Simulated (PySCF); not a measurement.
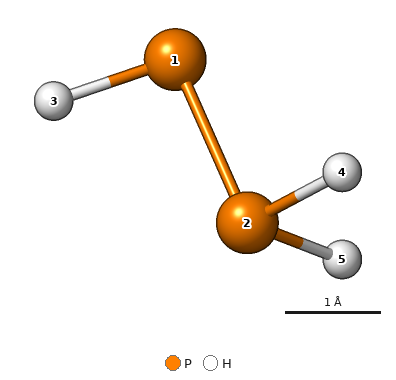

*The structure as given in the input (ball-and-stick view, seen at an oblique angle; atoms are numbered from 1 in the order of the input).*

Bond lengths as drawn: H–P 1.37 to 1.40 Å and P–P 2.09 Å.

## Excited-state calculation, with input and output: P2H3 (charge −1)

The run: excited-state calculation of P2H3, charge −1. Method and program: TDA HCTH407/def2-SVPD, vertical, gas phase, core orbitals frozen in the response (PySCF 2.14.0).

The geometry comes from this level: GFN2-xTB. It belongs to a series of runs on one base structure; here: HCTH407/def2-SVPD; 12 states, TDA.

### What the program printed
```
coarse grid: 5112 points
cycle   1  E = -684.2425105545  dE =  4.256e-02  |g| = 3.671e-01  |ddm| = 2.444e+00
cycle   2  E = -684.1635815872  dE =  7.893e-02  |g| = 5.788e-01  |ddm| = 3.488e+00
cycle   3  E = -684.3055318634  dE = -1.420e-01  |g| = 7.757e-02  |ddm| = 2.155e+00
cycle   4  E = -684.3074271862  dE = -1.895e-03  |g| = 4.737e-02  |ddm| = 2.248e-01
cycle   5  E = -684.3083246906  dE = -8.975e-04  |g| = 9.423e-03  |ddm| = 8.979e-02
cycle   6  E = -684.3083607023  dE = -3.601e-05  |g| = 9.961e-04  |ddm| = 2.197e-02
cycle   7  E = -684.3083610481  dE = -3.457e-07  |g| = 5.866e-04  |ddm| = 3.830e-03
final grid: 39968 points
cycle   8  E = -684.3936678600  dE = -1.576e-05  |g| = 1.024e-03  |ddm| = 5.931e-02
cycle   9  E = -684.3936670053  dE =  8.547e-07  |g| = 1.728e-03  |ddm| = 5.085e-03
cycle  10  E = -684.3936683716  dE = -1.366e-06  |g| = 1.817e-04  |ddm| = 3.021e-03
cycle  11  E = -684.3936683814  dE = -9.777e-09  |g| = 1.023e-04  |ddm| = 4.557e-04
cycle  12  E = -684.3936683858  dE = -4.454e-09  |g| = 1.018e-05  |ddm| = 1.712e-04
cycle  13  E = -684.3936683859  dE = -3.797e-11  |g| = 3.379e-06  |ddm| = 2.609e-05
```

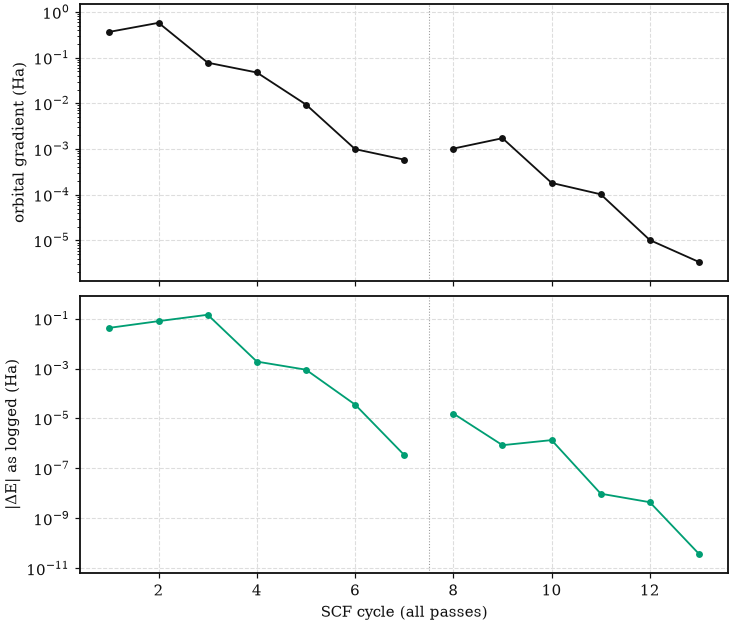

*Convergence of the self-consistent field: orbital gradient and size of the energy change against the SCF cycle. The dotted line marks the change from a coarse to the final integration grid.*

The first 7 cycles use a coarse grid, the final grid takes over at cycle 8, and the field converges after 13 cycles in all.

```
converged SCF energy = -684.3936683859

Static polarisability (au): isotropic 70.991, principal 59.318 60.860 92.794

Singlet excitations
state   eV       nm        f      main configurations
  1   3.0271    409.6   0.00033   H->L 1.00
  2   3.6020    344.2   0.03186   H->L+1 0.99
  3   4.1114    301.6   0.03934   H->L+2 0.94
  4   4.4612    277.9   0.00196   H->L+3 0.98
  5   4.4936    275.9   0.02408   H-1->L 0.97
  6   5.1961    238.6   0.21009   H-1->L+1 0.90
  7   5.4386    228.0   0.01636   H-1->L+2 0.93
  8   5.6362    220.0   0.02505   H->L+4 0.94
  9   5.7902    214.1   0.00140   H->L+5 0.97
 10   5.9977    206.7   0.02444   H-1->L+3 0.71, H->L+6 0.21
 11   6.2134    199.5   0.08012   H->L+6 0.71, H-1->L+3 0.15
 12   6.2723    197.7   0.02882   H->L+7 0.86

Triplet excitations (Tamm-Dancoff, eV): 3.0523 3.4223
```

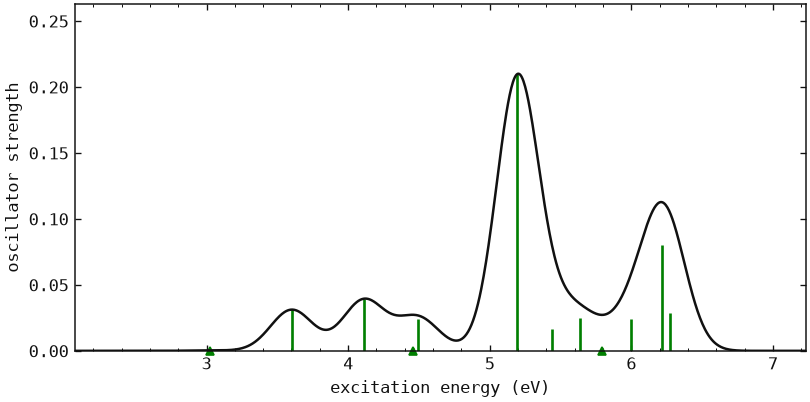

*Computed excitations as sticks (degenerate states added up, dark ones marked on the axis), with a Gaussian envelope of 0.35 eV full width at half maximum, scaled to the tallest.*

Of the 12 states the lowest lies at 3.03 eV (f = 0.000); the strongest line is at 5.20 eV, or 239 nm (f = 0.210).

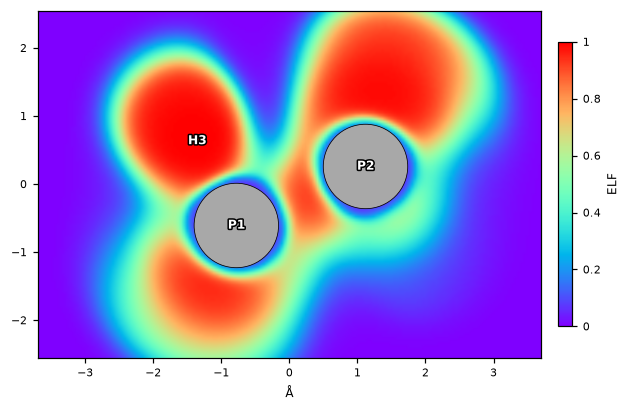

*ELF on the plane of atoms P2, P1 and H3. Grey discs, where drawn, cover atomic cores.*

Atoms in the plane: P and H. P–H (1.37 Å): the ELF climbs to about 1 towards the hydrogen, as it does in any bond to H.

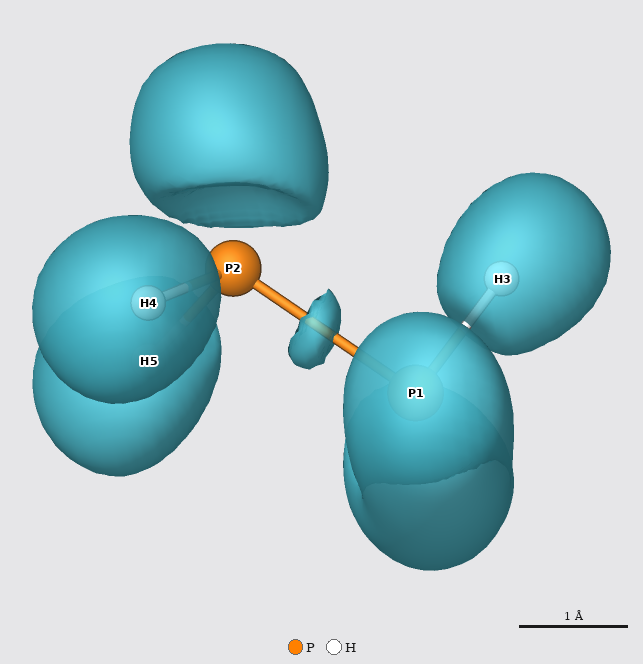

*Isosurface of the electron localisation function at 0.85 (cyan), seen from the side. Only the valence region is drawn (cores and ρ < 0.01 e/Å³ removed).*

Along the contacts the grid gives the following. P–P (2.09 Å): the ELF peaks at about 0.90 between the atoms (a covalent bond). P–H (1.37 Å): the ELF climbs to about 1 towards the hydrogen.

The run was set up as follows.

### Input file
```
{"job": {"kind": "uv", "xc": "HCTH407", "basis": "def2-SVPD", "nstates": 12, "ntriplets": 2, "tda": true}, "charge": -1, "multiplicity": 1}
P      1.149953    -0.329190     0.666500
P     -0.505193     0.194077    -0.491270
H      1.967419    -0.196078    -0.424367
H     -1.161338     1.108674     0.341803
H     -1.442218    -0.774631    -0.109850
```

The first line tells a small driver script what to run in PySCF; the rest is the geometry in Å.

Launch command:
```bash
OMP_NUM_THREADS=1 python <driver script> task.json out
```

### Summary

| quantity | value |
| --- | --- |
| outcome | converged |
| total energy | −684.393668 hartree |
| HOMO | 1.44 eV |
| LUMO | 4.40 eV |
| mean polarisability | 70.99 a.u. |
| lowest singlet excitation | 3.03 eV |
| hardware | 1 CPU thread, shared host |
| wall time | 9.4 s |
| peak memory | 0.44 GiB |

### Notes

Settings noted for this run: HCTH407/def2-SVPD; 12 states, TDA. The highest filled orbital lies above zero: either the extra electron isn't bound at this level, or the self-interaction error of the functional lifts the level.
